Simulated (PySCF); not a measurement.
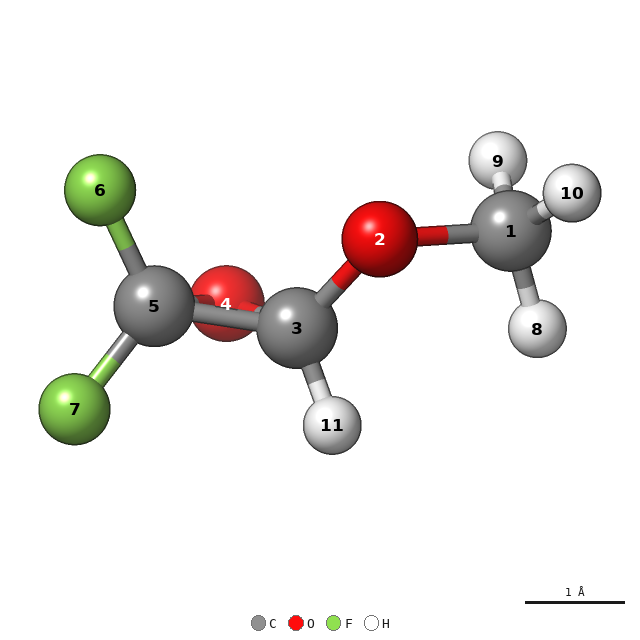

Geometry: a frame of a GFN2-xTB molecular-dynamics simulation, not a minimum.

Give these bond angles: C1–O2–C3, O2–C1–H9, O2–C1–H10, O2–C3–O4, O2–C3–C5, C3–O4–C5, C3–C5–F6, C3–C5–F7, O4–C3–H11, O4–C5–F7, C5–C3–H11, F6–C5–F7.

```csv
angle,degrees
C1–O2–C3,116.0
O2–C1–H9,104.0
O2–C1–H10,105.6
O2–C3–O4,122.1
O2–C3–C5,120.8
C3–O4–C5,64.0
C3–C5–F6,123.1
C3–C5–F7,119.0
O4–C3–H11,114.6
O4–C5–F7,115.0
C5–C3–H11,118.4
F6–C5–F7,114.9
```

The PBE0/pcSseg-1 NMR shielding run behind this (11 atoms in its input) needed 18 s (wall time) on one thread of Arm Neoverse N1, with a peak memory of 0.72 GiB. The host was shared with other jobs.
